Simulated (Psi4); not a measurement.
## Run report: CHClNSi, energy and gradient calculation

- system: CHClNSi, multiplicity 2, SMILES N#C[SiH]Cl
- method: PBE0/def2-SVPD, UKS (Psi4 1.11)

The geometry comes from this level: PBE0-D4/def2-TZVP.

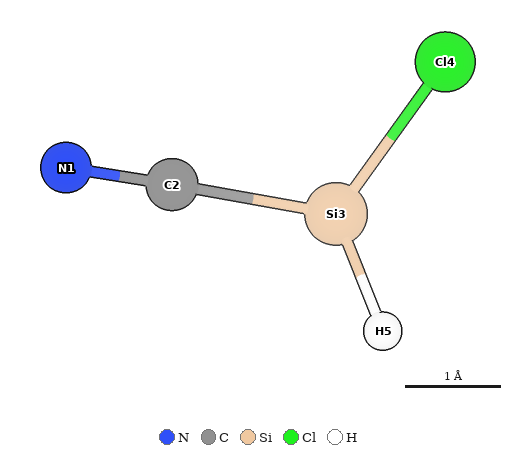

Fig. 1: The structure as given in the input (ball-and-stick view, seen on its broad side; atoms are numbered from 1 in the order of the input). Bond lengths as drawn: Cl–Si 2.03 Å, C–N 1.15 Å, C–Si 1.83 Å and H–Si 1.48 Å.

Input (job.dat)
```
memory 1.6 GB

molecule m {
  0 2
  N     -1.370200     0.130500    -1.827500
  C     -0.756100     0.007500    -0.858000
  Si     0.105400    -0.310100     0.730000
  Cl     2.040100    -0.810700     0.347000
  H      0.030700     0.909000     1.567100
  units angstrom
  symmetry c1
}

set globals {
  basis     def2-SVPD
  reference uks
  scf_type  df
  guess     sapgau
}

e_tot = gradient('pbe0')
```

Hardware: 1 thread of Intel Xeon (Sapphire Rapids), 16 GiB of memory available, shared host.

Command:
```bash
psi4 job.dat job.out -n 1
```

Log
```
Psi4 1.11 release

gradient() will perform analytic gradient computation.

   => Loading Basis Set <=

    Name: DEF2-SVPD
    Role: ORBITAL
    Keyword: BASIS

         ---------------------------------------------------------
                                   SCF
                              UKS Reference
                        1 Threads,   1525 MiB Core
         ---------------------------------------------------------

  ==> Geometry <==

    Molecular point group: c1
    Full point group: C1

    Geometry (in Angstrom), charge = 0, multiplicity = 2:

       Center              X                  Y                   Z               Mass
    ------------   -----------------  -----------------  -----------------  -----------------
         N           -1.882218157354     0.510587174624    -1.808047226530    14.003074004430
         C           -1.268118157354     0.387587174624    -0.838547226530    12.000000000000
         SI          -0.406618157354     0.069987174624     0.749452773470    27.976926534650
         CL           1.528081842646    -0.430612825376     0.366452773470    34.968852682000
         H           -0.481318157354     1.289087174624     1.586552773470     1.007825032230

  Running in c1 symmetry.

  Rotational constants: A =      0.44657  B =      0.08033  C =      0.06879 [cm^-1]
  Rotational constants: A =  13387.95075  B =   2408.22712  C =   2062.30139 [MHz]
  Nuclear repulsion =  165.292693087771681

  Charge       = 0
  Multiplicity = 2
  Electrons    = 45
  Nalpha       = 23
  Nbeta        = 22

  ==> Algorithm <==

  SCF Algorithm Type is DF.
  DIIS enabled.
  MOM disabled.
  Fractional occupation disabled.
  Guess Type is SAPGAU.
  Energy threshold   = 1.00e-08
  Density threshold  = 1.00e-08
  Integral threshold = 1.00e-12

  ==> Primary Basis <==

  Basis Set: DEF2-SVPD
    Blend: DEF2-SVPD
    Number of shells: 41
    Number of basis functions: 99
    Number of Cartesian functions: 107
    Spherical Harmonics?: true
    Max angular momentum: 2

  ==> DFT Potential <==

   => LibXC <=

    Version 7.1.2

   => Composite Functional: PBE0 <=

    PBE0 Hyb-GGA Exchange-Correlation Functional

    Deriv               =              1
    GGA                 =           TRUE
    Meta                =          FALSE

    Exchange Hybrid     =           TRUE
    MP2 Hybrid          =          FALSE

   => Exchange Functionals <=

    0.7500   Perdew, Burke & Ernzerhof

   => Exact (HF) Exchange <=

    0.2500               HF

   => Correlation Functionals <=

    1.0000   Perdew, Burke & Ernzerhof

   => LibXC Density Thresholds  <==

    XC_HYB_GGA_XC_PBEH:  1.00E-15

   => Molecular Quadrature <=

    Radial Scheme          =       TREUTLER
    Pruning Scheme         =           NONE
    Nuclear Scheme         =       TREUTLER

    Blocking Scheme        =         OCTREE
    BS radius alpha        =              1
    Pruning alpha          =              1
    Radial Points          =             75
    Spherical Points       =            302
    Total Points           =         109237
    Total Blocks           =            901
    Max Points             =            256
    Max Functions          =             97
    Weights Tolerance      =       1.00E-15

   => Loading Basis Set <=

    Name: (DEF2-SVPD AUX)
    Role: JKFIT
    Keyword: DF_BASIS_SCF

   => Loading Basis Set <=

    Name: SAP_HELFEM_LARGE
    Role: ORBITAL
    Keyword: SAPGAU_BASIS

  ==> Integral Setup <==

  DFHelper Memory: AOs need 0.034 GiB; user supplied 0.856 GiB.
  SCF_SUBTYPE=INCORE selected. In-core MEM_DF algorithm will be used.
  Using in-core AOs.

  ==> MemDFJK: Density-Fitted J/K Matrices <==

    J tasked:                   Yes
    K tasked:                   Yes
    wK tasked:                   No
    Memory [MiB]:               876
    Algorithm:                 Core
    Schwarz Cutoff:           1E-12
    Mask sparsity (%):       1.6325
    Fitting Condition:        1E-10

   => Auxiliary Basis Set <=

  Basis Set: (DEF2-SVPD AUX)
    Blend: DEF2-UNIVERSAL-JKFIT
    Number of shells: 132
    Number of basis functions: 426
    Number of Cartesian functions: 512
    Spherical Harmonics?: true
    Max angular momentum: 4

  Cached 100.0% of DFT collocation blocks in 0.262 [GiB].

  Minimum eigenvalue in the overlap matrix is 3.8068905514E-04.
  Reciprocal condition number of the overlap matrix is 5.6288071342E-05.
    Using symmetric orthogonalization.

  ==> Pre-Iterations <==

   -------------------------------------------------------
    Irrep   Nso     Nmo     Nalpha   Nbeta   Ndocc  Nsocc
   -------------------------------------------------------
     A         99      99      23      22      22       1
   -------------------------------------------------------
    Total      99      99      23      22      22       1
   -------------------------------------------------------

  ==> Iterations <==

                           Total Energy        Delta E     RMS |[F,P]|

   @DF-UKS iter   1:  -842.16165242650413   -8.42162e+02   6.73265e-03 DIIS/ADIIS
   @DF-UKS iter   2:  -841.99969568331062    1.61957e-01   8.08918e-03 DIIS/ADIIS
   @DF-UKS iter   3:  -842.43404710240316   -4.34351e-01   1.88789e-03 DIIS/ADIIS
   @DF-UKS iter   4:  -842.43893014505647   -4.88304e-03   1.94520e-03 DIIS/ADIIS
   @DF-UKS iter   5:  -842.45550154126352   -1.65714e-02   4.22229e-04 DIIS/ADIIS
   @DF-UKS iter   6:  -842.45650061238507   -9.99071e-04   6.90242e-05 DIIS
   @DF-UKS iter   7:  -842.45655069322265   -5.00808e-05   3.30860e-05 DIIS
   @DF-UKS iter   8:  -842.45655995731636   -9.26409e-06   1.14085e-05 DIIS
   @DF-UKS iter   9:  -842.45656149836168   -1.54105e-06   3.60556e-06 DIIS
   @DF-UKS iter  10:  -842.45656184328152   -3.44920e-07   1.74747e-06 DIIS
   @DF-UKS iter  11:  -842.45656194463811   -1.01357e-07   7.89574e-07 DIIS
   @DF-UKS iter  12:  -842.45656196231084   -1.76727e-08   3.41800e-07 DIIS
   @DF-UKS iter  13:  -842.45656196640471   -4.09386e-09   1.45727e-07 DIIS
   @DF-UKS iter  14:  -842.45656196711877   -7.14067e-10   7.55267e-08 DIIS
   @DF-UKS iter  15:  -842.45656196726486   -1.46088e-10   3.67492e-08 DIIS
   @DF-UKS iter  16:  -842.45656196729499   -3.01270e-11   2.08297e-08 DIIS
   @DF-UKS iter  17:  -842.45656196729783   -2.84217e-12   1.21252e-08 DIIS
   @DF-UKS iter  18:  -842.45656196729931   -1.47793e-12   1.73051e-09 DIIS
  Energy and wave function converged.

  ==> Post-Iterations <==

   Electrons on quadrature grid:
      Nalpha   =   22.9999949957 ; deviation = -5.004e-06
      Nbeta    =   21.9999990150 ; deviation = -9.850e-07
      Ntotal   =   44.9999940107 ; deviation = -5.989e-06

   @Spin Contamination Metric:   3.649422303E-03
   @S^2 Expected:                7.500000000E-01
   @S^2 Observed:                7.536494223E-01
   @S   Expected:                5.000000000E-01
   @S   Observed:                5.000000000E-01

    Orbital Energies [Eh]
    ---------------------

    Alpha Occupied:

       1A   -101.724639     2A    -66.339113     3A    -14.424397
       4A    -10.280758     5A     -9.574044     6A     -7.313264
       7A     -7.307574     8A     -7.306464     9A     -5.424946
      10A     -3.765007    11A     -3.762386    12A     -3.759702
      13A     -0.947179    14A     -0.891766    15A     -0.636259
      16A     -0.494521    17A     -0.450089    18A     -0.411042
      19A     -0.403278    20A     -0.386472    21A     -0.381842
      22A     -0.369993    23A     -0.270394

    Alpha Virtual:

      24A     -0.058087    25A     -0.027388    26A      0.009200
      27A      0.018099    28A      0.037487    29A      0.063338
      30A      0.068753    31A      0.071929    32A      0.087625
      33A      0.109219    34A      0.117189    35A      0.134691
      36A      0.154613    37A      0.175372    38A      0.180613
      39A      0.199241    40A      0.209200    41A      0.230943
      42A      0.234936    43A      0.255973    44A      0.274499
      45A      0.283025    46A      0.294314    47A      0.306926
      48A      0.316262    49A      0.326706    50A      0.333293
      51A      0.359185    52A      0.372269    53A      0.403644
      54A      0.447454    55A      0.457097    56A      0.481118
      57A      0.497388    58A      0.530521    59A      0.545304
      60A      0.582339    61A      0.606959    62A      0.617164
      63A      0.648374    64A      0.672983    65A      0.700482
      66A      0.731093    67A      0.743367    68A      0.805242
      69A      0.817242    70A      0.865867    71A      0.914049
      72A      0.949611    73A      0.959191    74A      0.963807
      75A      0.989651    76A      1.009669    77A      1.048516
      78A      1.110703    79A      1.128752    80A      1.146056
      81A      1.175359    82A      1.200849    83A      1.244537
      84A      1.271188    85A      1.474694    86A      1.526217
      87A      1.688238    88A      1.712083    89A      1.774166
      90A      1.782951    91A      1.814452    92A      1.831842
      93A      2.135121    94A      2.433295    95A      2.434297
      96A      2.726295    97A      2.898476    98A      2.901888
      99A      3.478972

    Beta Occupied:

       1A   -101.723873     2A    -66.335535     3A    -14.422137
       4A    -10.281015     5A     -9.573298     6A     -7.312223
       7A     -7.306030     8A     -7.305695     9A     -5.419955
      10A     -3.759691    11A     -3.757050    12A     -3.753663
      13A     -0.943108    14A     -0.886872    15A     -0.621084
      16A     -0.486732    17A     -0.442305    18A     -0.399378
      19A     -0.396820    20A     -0.380749    21A     -0.376315
      22A     -0.367183

    Beta Virtual:

      23A     -0.137944    24A     -0.047825    25A     -0.008354
      26A      0.018233    27A      0.035963    28A      0.044439
      29A      0.070787    30A      0.075588    31A      0.079180
      32A      0.098027    33A      0.116355    34A      0.121250
      35A      0.141936    36A      0.162406    37A      0.180000
      38A      0.197308    39A      0.206474    40A      0.215009
      41A      0.235244    42A      0.244024    43A      0.261531
      44A      0.282246    45A      0.294230    46A      0.300538
      47A      0.312422    48A      0.324683    49A      0.331593
      50A      0.340763    51A      0.363304    52A      0.378295
      53A      0.410244    54A      0.461618    55A      0.465490
      56A      0.489335    57A      0.512687    58A      0.544196
      59A      0.554957    60A      0.587061    61A      0.618069
      62A      0.627039    63A      0.663855    64A      0.684496
      65A      0.709753    66A      0.745581    67A      0.754259
      68A      0.816819    69A      0.823424    70A      0.870929
      71A      0.922067    72A      0.955873    73A      0.963272
      74A      0.969614    75A      0.992860    76A      1.016942
      77A      1.056213    78A      1.116893    79A      1.130247
      80A      1.151181    81A      1.178949    82A      1.205893
      83A      1.251827    84A      1.273581    85A      1.479414
      86A      1.529423    87A      1.697735    88A      1.717748
      89A      1.772614    90A      1.782397    91A      1.817678
      92A      1.835417    93A      2.145686    94A      2.440448
      95A      2.441485    96A      2.729184    97A      2.900095
      98A      2.907055    99A      3.481715

    Final Occupation by Irrep:
              A
    DOCC [    22 ]
    SOCC [     1 ]
    NA   [    23 ]
    NB   [    22 ]

  @DF-UKS Final Energy:  -842.45656196729931

   => Energetics <=

    Nuclear Repulsion Energy =            165.2926930877716813
    One-Electron Energy =               -1489.7329869829559357
    Two-Electron Energy =                 528.3775178986006722
    DFT Exchange-Correlation Energy =     -46.3937859707156264
    Empirical Dispersion Energy =           0.0000000000000000
    VV10 Nonlocal Energy =                  0.0000000000000000
    Total Energy =                       -842.4565619672993080

  UHF NO Occupations:
  HONO-2 :   21  A 1.9997007
  HONO-1 :   22  A 1.9987528
  HONO-0 :   23  A 1.0000000
  LUNO+0 :   24  A 0.0012472
  LUNO+1 :   25  A 0.0002993
  LUNO+2 :   26  A 0.0001051
  LUNO+3 :   27  A 0.0000757

Computation Completed

Properties will be evaluated at   0.000000,   0.000000,   0.000000 [a0]

Properties computed using the SCF density matrix

 Multipole Moments:

 ------------------------------------------------------------------------------------
     Multipole            Electronic (a.u.)      Nuclear  (a.u.)        Total (a.u.)
 ------------------------------------------------------------------------------------

 L = 1.  Multiply by 2.5417464519 to convert [e a0] to [Debye]
 Dipole X            :          2.1939390           -1.8534757            0.3404634
 Dipole Y            :         -1.6510595            1.6027199           -0.0483396
 Dipole Z            :         -0.0390250            1.1734723            1.1344473
 Magnitude           :                                                    1.1854209

 ------------------------------------------------------------------------------------

	total time  =          8 seconds =       0.13 minutes

         ------------------------------------------------------------
                                   SCF GRAD
         ------------------------------------------------------------

  ==> Geometry <==

    Molecular point group: c1
    Full point group: C1

    Geometry (in Angstrom), charge = 0, multiplicity = 2:

       Center              X                  Y                   Z               Mass
    ------------   -----------------  -----------------  -----------------  -----------------
         N           -1.882218157354     0.510587174624    -1.808047226530    14.003074004430
         C           -1.268118157354     0.387587174624    -0.838547226530    12.000000000000
         SI          -0.406618157354     0.069987174624     0.749452773470    27.976926534650
         CL           1.528081842646    -0.430612825376     0.366452773470    34.968852682000
         H           -0.481318157354     1.289087174624     1.586552773470     1.007825032230

  Nuclear repulsion =  165.292693087771653

  ==> Basis Set <==

  Basis Set: DEF2-SVPD
    Blend: DEF2-SVPD
    Number of shells: 41
    Number of basis functions: 99
    Number of Cartesian functions: 107
    Spherical Harmonics?: true
    Max angular momentum: 2

  ==> DFJKGrad: Density-Fitted SCF Gradients <==

    Gradient:                    1
    J tasked:                  Yes
    K tasked:                  Yes
    wK tasked:                  No
    Integrals threads:           1
    Memory [MiB]:             1144
    Schwarz Cutoff:          1E-12
    Fitting Condition:       1E-10

   => Auxiliary Basis Set <=

  Basis Set: (DEF2-SVPD AUX)
    Blend: DEF2-UNIVERSAL-JKFIT
    Number of shells: 132
    Number of basis functions: 426
    Number of Cartesian functions: 512
    Spherical Harmonics?: true
    Max angular momentum: 4

  ==> DFT Potential <==

   => LibXC <=

    Version 7.1.2

   => Composite Functional: PBE0 <=

    PBE0 Hyb-GGA Exchange-Correlation Functional

    Deriv               =              1
    GGA                 =           TRUE
    Meta                =          FALSE

    Exchange Hybrid     =           TRUE
    MP2 Hybrid          =          FALSE

   => Exchange Functionals <=

    0.7500   Perdew, Burke & Ernzerhof

   => Exact (HF) Exchange <=

    0.2500               HF

   => Correlation Functionals <=

    1.0000   Perdew, Burke & Ernzerhof

   => LibXC Density Thresholds  <==

    XC_HYB_GGA_XC_PBEH:  1.00E-15

   => Molecular Quadrature <=

    Radial Scheme          =       TREUTLER
    Pruning Scheme         =           NONE
    Nuclear Scheme         =       TREUTLER

    Blocking Scheme        =         OCTREE
    BS radius alpha        =              1
    Pruning alpha          =              1
    Radial Points          =             75
    Spherical Points       =            302
    Total Points           =         109237
    Total Blocks           =            901
    Max Points             =            256
    Max Functions          =             97
    Weights Tolerance      =       1.00E-15

  -Total Gradient:
     Atom            X                  Y                   Z
    ------   -----------------  -----------------  -----------------
       1        0.009064889438    -0.001943184835     0.014164903675
       2       -0.007130376300     0.001494796068    -0.010587317223
       3        0.008523912569    -0.000192649850    -0.003820284432
       4       -0.010266580681     0.002532418881     0.001858315989
       5       -0.000179429529    -0.001889206975    -0.001545713433

	total time  =          1 seconds =       0.02 minutes

    Psi4 run time: 0:00:09.46
```

Key numbers

| quantity | value |
| --- | --- |
| outcome | converged |
| total energy | −842.456562 hartree |
| basis functions | 99 |
| largest force | 0.871 eV/Å |
| ⟨S²⟩ | 0.754 |
| dipole moment | 3.01 D |
| wall time | 11 s |
| peak memory | 0.51 GiB |
